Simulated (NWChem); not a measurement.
# Run report: GeH₂Cl, geometry relaxation (part 1 of 4)

The run: geometry relaxation of GeH₂Cl, multiplicity 2, SMILES [Cl][GeH2]. Method and program: PBE0/def2-SVP, UKS (NWChem 7.3.0).

The geometry comes from this level: PBE0-D4/def2-TZVP.

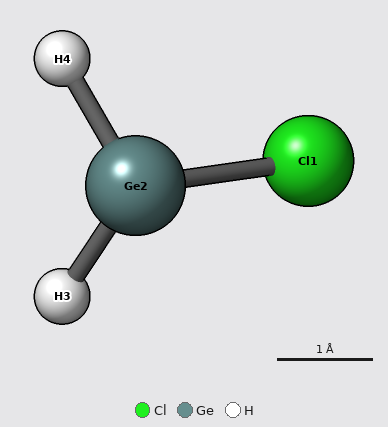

*The starting structure (ball-and-stick view, seen at a tilt; atoms are numbered from 1 in the order of the input). Sticks mark near contacts.*

Bond lengths as drawn: Cl–Ge 2.16 Å and Ge–H 1.55 Å.

## The input
```
start run
title "ClGeH2 optimise"
memory stack 880 mb heap 220 mb global 1100 mb
charge 0
geometry
Cl    -1.562900     0.305200     0.993500
Ge     0.106700    -0.451100    -0.141600
H      0.072700     0.259600    -1.514200
H      1.383400    -0.113700     0.662300
end
basis spherical bse
* library def2-SVP
end
basis "cd basis" spherical
* library "weigend coulomb fitting"
end
dft
xc pbe0
mult 2
grid fine
convergence energy 1e-08
iterations 100
mulliken
print low
end
driver
tight
maxiter 40
end
task dft optimize
```

Hardware: 1 thread of Intel Xeon @ 2.50GHz (Skylake/Cascade Lake), 16 GiB of memory available, shared host.

Launched with:
```bash
nwchem run.nw > run.out
```

## Log
```
Northwest Computational Chemistry Package (NWChem) 7.3.0
             --------------------------------------------------------

           Job information
           ---------------

    nwchem branch   = 7.3.0
    use scalapack   = T
    input           = run.nw
    prefix          = run.
    data base       = ./run.db
    status          = startup
    nproc           =        1

           Memory information
           ------------------

    heap     =     28835840 doubles =      220.0 Mbytes
    stack    =    115343357 doubles =      880.0 Mbytes
    global   =    144179200 doubles =     1100.0 Mbytes (distinct from heap & stack)
    total    =    288358397 doubles =     2200.0 Mbytes
    verify   = yes
    hardfail = no

           Directory information
           ---------------------

  0 permanent = .
  0 scratch   = .

                                NWChem Input Module
                                -------------------

                                  ClGeH2 optimise
                                  ---------------

 Scaling coordinates for geometry "geometry" by  1.889725989
 (inverse scale =  0.529177249)

 CS  symmetry detected

          ------
          auto-z
          ------
  Looking for out-of-plane bends
  no constraints, skipping    0.0000000000000000
  no constraints, skipping    0.0000000000000000

                             Geometry "geometry" -> ""
                             -------------------------

 Output coordinates in angstroms (scale by  1.889725989 to convert to a.u.)

  No.       Tag          Charge          X              Y              Z
 ---- ---------------- ---------- -------------- -------------- --------------
    1 Cl                  17.0000    -0.00727776    -1.45508224     0.00000000
    2 Ge                  32.0000    -0.03926028     0.70060396     0.00000000
    3 H                    1.0000     0.69002547     1.15853565    -1.28398205
    4 H                    1.0000     0.69002547     1.15853565     1.28398205

      Atomic Mass
      -----------

      Cl                34.968850
      Ge                73.921900
      H                  1.007825

 Effective nuclear repulsion energy (a.u.)     161.6472879982

            Nuclear Dipole moment (a.u.)
            ----------------------------
        X                 Y               Z
 ---------------- ---------------- ----------------
     0.0000000000     0.0000000000     0.0000000000

      Symmetry information
      --------------------

 Group name             Cs
 Group number              2
 Group order               2
 No. of unique centers     3

      Symmetry unique atoms

     1    2    3

                                Z-matrix (autoz)
                                --------

 Units are Angstrom for bonds and degrees for angles

      Type          Name      I     J     K     L     M      Value
      ----------- --------  ----- ----- ----- ----- ----- ----------
    1 Stretch                  1     2                       2.15592
    2 Stretch                  2     3                       1.54602
    3 Stretch                  2     4                       1.54602
    4 Bend                     1     2     3               106.80830
    5 Bend                     1     2     4               106.80830
    6 Bend                     3     2     4               112.30224
    7 Torsion                  1     2     3     4        -116.76960
    8 Torsion                  1     2     4     3         116.76960
    9 Torsion                  3     2     1     4         120.35597
   10 Torsion                  1     4     2     3        -116.76960
   11 Torsion                  3     1     2     4        -120.35597
   12 Torsion                  1     3     2     4         116.76960

            XYZ format geometry
            -------------------
     4
 geometry
 Cl                   -0.00727776    -1.45508224     0.00000000
 Ge                   -0.03926028     0.70060396     0.00000000
 H                     0.69002547     1.15853565    -1.28398205
 H                     0.69002547     1.15853565     1.28398205

 ==============================================================================
                                internuclear distances
 ------------------------------------------------------------------------------
       center one      |      center two      | atomic units |  angstroms
 ------------------------------------------------------------------------------
    2 Ge               |   1 Cl               |     4.07410  |     2.15592
    3 H                |   2 Ge               |     2.92155  |     1.54602
    4 H                |   2 Ge               |     2.92155  |     1.54602
 ------------------------------------------------------------------------------
                         number of included internuclear distances:          3
 ==============================================================================

 ==============================================================================
                                 internuclear angles
 ------------------------------------------------------------------------------
        center 1       |       center 2       |       center 3       |  degrees
 ------------------------------------------------------------------------------
    1 Cl               |   2 Ge               |   3 H                |   106.81
    1 Cl               |   2 Ge               |   4 H                |   106.81
    3 H                |   2 Ge               |   4 H                |   112.30
 ------------------------------------------------------------------------------
                            number of included internuclear angles:          3
 ==============================================================================

 Summary of "ao basis" -> "" (spherical)
 ------------------------------------------------------------------------------
       Tag                 Description            Shells   Functions and Types
 ---------------- ------------------------------  ------  ---------------------
 *                          def2-SVP                  on all atoms

 Summary of "cd basis" -> "" (spherical)
 ------------------------------------------------------------------------------
       Tag                 Description            Shells   Functions and Types
 ---------------- ------------------------------  ------  ---------------------
 *                  weigend coulomb fitting           on all atoms

                           NWChem Geometry Optimization
                           ----------------------------

                                  ClGeH2 optimise

  no constraints, skipping    0.0000000000000000
 maximum gradient threshold         (gmax) =   0.000015
 rms gradient threshold             (grms) =   0.000010
 maximum cartesian step threshold   (xmax) =   0.000060
 rms cartesian step threshold       (xrms) =   0.000040
 fixed trust radius                (trust) =   0.300000
 maximum step size to saddle      (sadstp) =   0.100000
 energy precision                  (eprec) =   5.0D-06
 maximum number of steps          (nptopt) =   40
 initial hessian option           (inhess) =    0
 line search option               (linopt) =    1
 hessian update option            (modupd) =    1
 saddle point option              (modsad) =    0
 initial eigen-mode to follow     (moddir) =    0
 initial variable to follow       (vardir) =    0
 follow first negative mode     (firstneg) =    T
 apply conjugacy                    (opcg) =    F
 source of zmatrix                         =   autoz

          -------------------
          Energy Minimization
          -------------------

 Names of Z-matrix variables
    1              2              3              4              5
    6              7              8              9             10
   11             12

 Variables with the same non-blank name are constrained to be equal

 Using diagonal initial Hessian
 Scaling for Hessian diagonals: bonds = 1.00  angles = 0.25  torsions = 0.10

          --------
          Step   0
          --------

                         Geometry "geometry" -> "geometry"
                         ---------------------------------

 Output coordinates in angstroms (scale by  1.889725989 to convert to a.u.)

  No.       Tag          Charge          X              Y              Z
 ---- ---------------- ---------- -------------- -------------- --------------
    1 Cl                  17.0000    -0.00727776    -1.45508224     0.00000000
    2 Ge                  32.0000    -0.03926028     0.70060396     0.00000000
    3 H                    1.0000     0.69002547     1.15853565    -1.28398205
    4 H                    1.0000     0.69002547     1.15853565     1.28398205

      Atomic Mass
      -----------

      Cl                34.968850
      Ge                73.921900
      H                  1.007825

 Effective nuclear repulsion energy (a.u.)     161.6472879982

            Nuclear Dipole moment (a.u.)
            ----------------------------
        X                 Y               Z
 ---------------- ---------------- ----------------
     0.0000000000     0.0000000000     0.0000000000

      Symmetry information
      --------------------

 Group name             Cs
 Group number              2
 Group order               2
 No. of unique centers     3

      Symmetry unique atoms

     1    2    3

                                 NWChem DFT Module
                                 -----------------

                                  ClGeH2 optimise

                      Basis "ao basis" -> "ao basis" (spherical)
                      -----
  [basis functions not shown]

 Summary of "ao basis" -> "ao basis" (spherical)
 ------------------------------------------------------------------------------
       Tag                 Description            Shells   Functions and Types
 ---------------- ------------------------------  ------  ---------------------
 Cl                         def2-SVP                 8       18   4s3p1d
 Ge                         def2-SVP                12       32   5s4p3d
 H                          def2-SVP                 3        5   2s1p

                      Basis "cd basis" -> "cd basis" (spherical)
                      -----
  [basis functions not shown]

 Summary of "cd basis" -> "cd basis" (spherical)
 ------------------------------------------------------------------------------
       Tag                 Description            Shells   Functions and Types
 ---------------- ------------------------------  ------  ---------------------
 Cl                 weigend coulomb fitting         17       51   8s4p3d1f1g
 Ge                 weigend coulomb fitting         18       58   8s4p3d2f1g
 H                  weigend coulomb fitting          5       11   3s1p1d

  Caching 1-el integrals
   Time after variat. SCF:      0.6

     ---------------------------------------------
      Total Density - Mulliken Population Analysis
     ---------------------------------------------

    Atom       Charge   Shell Charges
 -----------   ------   -------------------------------------------------------
    1 Cl  17    17.46   2.00  1.99  1.23  0.72  5.94  2.16  3.40  0.01
    2 Ge  32    31.38   2.00  2.00  2.00  1.13  0.34  6.00  5.98  0.93  0.93  8.14  1.81  0.14
    3 H    1     1.08   0.67  0.40  0.01
    4 H    1     1.08   0.67  0.40  0.01

     --------------------------------------------
      Spin Density - Mulliken Population Analysis
     --------------------------------------------

    Atom       Charge   Shell Charges
 -----------   ------   -------------------------------------------------------
    1 Cl  17     0.07   0.00  0.00  0.00 -0.00  0.00  0.03  0.03  0.00
    2 Ge  32     0.78   0.00  0.00  0.00  0.10  0.08  0.00  0.00  0.22  0.37  0.00 -0.00  0.00
    3 H    1     0.08   0.04  0.03  0.00
    4 H    1     0.08   0.04  0.03  0.00
   Time prior to 1st pass:      0.8

           Memory utilization after 1st SCF pass:
           Heap Space remaining (MW):        0.00                 483
          Stack Space remaining (MW):      115.02           115019132

   convergence    iter        energy       DeltaE   RMS-Dens  Diis-err    time
 ---------------- ----- ----------------- --------- --------- ---------  ------
 d= 0,ls=0.0,diis     1  -2537.5389869754 -2.70D+03  8.32D-03  6.07D-02     1.8
                                                     7.11D-03  5.41D-02
 d= 0,ls=0.0,diis     2  -2537.5466270068 -7.64D-03  4.00D-03  3.98D-02     2.7
                                                     4.32D-03  3.95D-02
 d= 0,ls=0.0,diis     3  -2537.5725003161 -2.59D-02  9.29D-04  5.00D-03     3.7
                                                     8.63D-04  5.06D-03
 d= 0,ls=0.0,diis     4  -2537.5747182992 -2.22D-03  1.63D-04  2.50D-04     5.1
                                                     1.16D-04  2.11D-04
 d= 0,ls=0.0,diis     5  -2537.5747925251 -7.42D-05  8.09D-05  1.08D-05     6.4
                                                     4.49D-05  1.15D-05
  Resetting Diis
 d= 0,ls=0.0,diis     6  -2537.5747974373 -4.91D-06  2.23D-05  1.04D-06     7.3
                                                     2.72D-05  8.85D-07
 d= 0,ls=0.0,diis     7  -2537.5747982246 -7.87D-07  8.11D-06  8.24D-08     8.2
                                                     8.42D-06  8.98D-08
 d= 0,ls=0.0,diis     8  -2537.5747983074 -8.28D-08  3.69D-06  4.53D-08     9.2
                                                     3.37D-06  3.75D-08
 d= 0,ls=0.0,diis     9  -2537.5747983358 -2.84D-08  2.19D-06  1.97D-09    10.1
                                                     2.48D-06  3.05D-09
 d= 0,ls=0.0,diis    10  -2537.5747983411 -5.26D-09  8.92D-07  9.86D-10    11.1
                                                     6.50D-07  6.52D-10

         Total DFT energy =    -2537.574798341072
      One electron energy =    -3852.884185996657
           Coulomb energy =     1261.294987217427
    Exchange-Corr. energy =     -107.632887560043
 Nuclear repulsion energy =      161.647287998201

 Numeric. integr. density =       50.999999283474

     Total iterative time =     10.3s

                  Occupations of the irreducible representations
                  ----------------------------------------------

                     irrep           alpha         beta
                     --------     --------     --------
                     a'               19.0         18.0
                     a"                7.0          7.0

     ---------------------------------------------
      Total Density - Mulliken Population Analysis
     ---------------------------------------------

    Atom       Charge   Shell Charges
 -----------   ------   -------------------------------------------------------
    1 Cl  17    17.25   2.00  1.99  1.26  0.71  5.93  2.13  3.22  0.02
    2 Ge  32    31.67   2.00  2.00  1.99  1.25  0.20  6.00  5.98  1.26  0.86  8.10  1.81  0.23
    3 H    1     1.04   0.70  0.33  0.01
    4 H    1     1.04   0.70  0.33  0.01

     --------------------------------------------
      Spin Density - Mulliken Population Analysis
     --------------------------------------------

    Atom       Charge   Shell Charges
 -----------   ------   -------------------------------------------------------
    1 Cl  17     0.09   0.00  0.00  0.00 -0.00  0.00  0.05  0.04  0.00
    2 Ge  32     0.78   0.00  0.00  0.00  0.10  0.06  0.00  0.00  0.31  0.30 -0.01  0.01  0.00
    3 H    1     0.06   0.04  0.02  0.00
    4 H    1     0.06   0.04  0.02  0.00

     -------------------------------------------
      Total Density - Lowdin Population Analysis
     -------------------------------------------

    Atom       Charge   Shell Charges
 -----------   ------   -------------------------------------------------------
    1 Cl  17    17.02   2.00  1.96  1.05  0.79  5.82  2.25  3.14  0.02
    2 Ge  32    31.88   2.00  2.00  1.94  0.88  0.43  5.99  5.82  1.34  1.18  7.80  2.04  0.46
    3 H    1     1.05   0.60  0.42  0.03
    4 H    1     1.05   0.60  0.42  0.03

     ------------------------------------------
      Spin Density - Lowdin Population Analysis
     ------------------------------------------
```

Timing: the NWChem run behind this (4 atoms in its input) took 43 s on one thread of Intel Xeon Platinum 8259CL (Skylake/Cascade Lake). The machine was shared with other jobs, which can slow a run.
